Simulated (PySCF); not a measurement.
## Run report: Tc, atomic calculation

System: Tc, configuration 1s2 2s2 2p6 3s2 3p6 3d10 4s2 4p6 4d4 5s2 6s1, multiplicity 6.
Method: unrestricted MN15, aug-cc-pwCVDZ-PP with ECP28, scalar-relativistic core potential (PySCF).

### Key numbers

| quantity | value |
| --- | --- |
| outcome | converged |
| total energy (valence electrons, under a core potential) | −79.894739 hartree |
| ⟨S²⟩ | 8.751 |
| ⟨L²⟩ | 6.06 |
| SCF iterations | 22 |
| hardware | 1 CPU thread, shared host |
| CPU time | 1.7 min (integrals apart) |

### Notes

The driver held the occupations shell by shell, and empty d and p levels lie below the filled 6s. The script shown fixes the counts by irreducible representation only, so by itself it can fall to another configuration. This is not the ground configuration of the species. Caveats: unstable response matrix: no polarizability.

### Input
```python
from pyscf import gto, scf, dft, mp, cc
mol = gto.M(atom="Tc 0 0 0", charge=0, spin=5, symmetry="D2h",
            basis="aug-cc-pwCVDZ-PP",
            ecp="aug-cc-pwCVDZ-PP")
mf = dft.UKS(mol, xc="MN15")
mf.irrep_nelec = {'Ag': (4, 2), 'B1g': (1, 0), 'B2g': (1, 0), 'B3g': (1, 0), 'B1u': (1, 1), 'B2u': (1, 1), 'B3u': (1, 1)}
mf.kernel()
```

The script is an equivalent of what the driver set up; the driver started from orbitals of its own, so the log can be shorter than this script's would be, and it computed the properties (radii, ⟨L²⟩, response) afterwards. It held the occupations shell by shell, which the script's counts by irreducible representation don't always enforce.

### Output (extracts)
```
damping factor = 0
level_shift factor = 0
DIIS = <class 'pyscf.scf.diis.CDIIS'>
diis_start_cycle = 1
diis_space = 10
diis_damp = 0
SCF conv_tol = 1e-09
SCF conv_tol_grad = None
number electrons alpha = 10  beta = 5
XC functionals = MN15
    H. S. Yu, X. He, S. L. Li, and D. G. Truhlar.,  Chem. Sci. 7, 5032-5051 (2016)
    H. S. Yu, X. He, S. L. Li, and D. G. Truhlar.,  Chem. Sci. 7, 5032-5051 (2016)
cycle= 1 E= -79.7958278487931  delta_E= 0.0795  |g|= 0.234  |ddm|= 6.66
cycle= 2 E= -79.9034252194805  delta_E= -0.108  |g|= 0.193  |ddm|= 7.12
cycle= 3 E= -79.9346779767831  delta_E= -0.0313  |g|= 0.0711  |ddm|= 1.56
cycle= 4 E= -79.917366117027  delta_E= 0.0173  |g|= 0.0745  |ddm|= 0.991
cycle= 5 E= -79.8953728799267  delta_E= 0.022  |g|= 0.0853  |ddm|= 0.357
cycle= 6 E= -79.9009925042728  delta_E= -0.00562  |g|= 0.0464  |ddm|= 0.414
cycle= 7 E= -79.8997008439665  delta_E= 0.00129  |g|= 0.0375  |ddm|= 0.294
cycle= 8 E= -79.9006986783641  delta_E= -0.000998  |g|= 0.0286  |ddm|= 0.0962
cycle= 9 E= -79.9032433107606  delta_E= -0.00254  |g|= 0.0324  |ddm|= 0.0537
cycle= 10 E= -79.9041279959707  delta_E= -0.000885  |g|= 0.0341  |ddm|= 0.0168
cycle= 11 E= -79.8959224302561  delta_E= 0.00821  |g|= 0.0219  |ddm|= 0.417
cycle= 12 E= -79.8949260165415  delta_E= 0.000996  |g|= 0.00884  |ddm|= 0.168
cycle= 13 E= -79.8947578376514  delta_E= 0.000168  |g|= 0.00217  |ddm|= 0.0376
cycle= 14 E= -79.8947574130481  delta_E= 4.25e-07  |g|= 0.0024  |ddm|= 0.0251
cycle= 15 E= -79.8947441305116  delta_E= 1.33e-05  |g|= 0.00155  |ddm|= 0.0176
cycle= 16 E= -79.8947439788313  delta_E= 1.52e-07  |g|= 0.00122  |ddm|= 0.0115
cycle= 17 E= -79.8947395744004  delta_E= 4.4e-06  |g|= 0.000711  |ddm|= 0.00736
cycle= 18 E= -79.894738815736  delta_E= 7.59e-07  |g|= 0.000165  |ddm|= 0.00483
cycle= 19 E= -79.8947388871093  delta_E= -7.14e-08  |g|= 0.000138  |ddm|= 0.00293
cycle= 20 E= -79.894738840008  delta_E= 4.71e-08  |g|= 4.17e-05  |ddm|= 0.00093
cycle= 21 E= -79.8947388357  delta_E= 4.31e-09  |g|= 9.28e-06  |ddm|= 0.000269
cycle= 22 E= -79.8947388356885  delta_E= 1.15e-11  |g|= 3.17e-06  |ddm|= 0.000107
converged SCF energy = -79.8947388356885  <S^2> = 8.7512755  2S+1 = 6.0004252
```

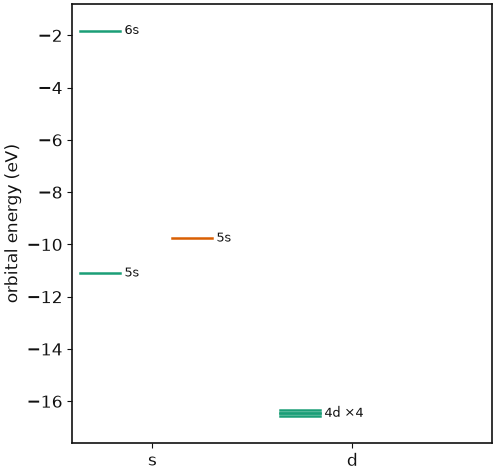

Figure 1. Orbital energies of the mean field, from the top down to −16.6 eV, by angular momentum, α spin at the left of each column and β at the right; ×n counts the orbitals under one label. Empty levels that the record names by l alone aren't drawn. The highest filled orbital is 6s α at −1.82 eV, the lowest empty one d α at −11.6 eV.
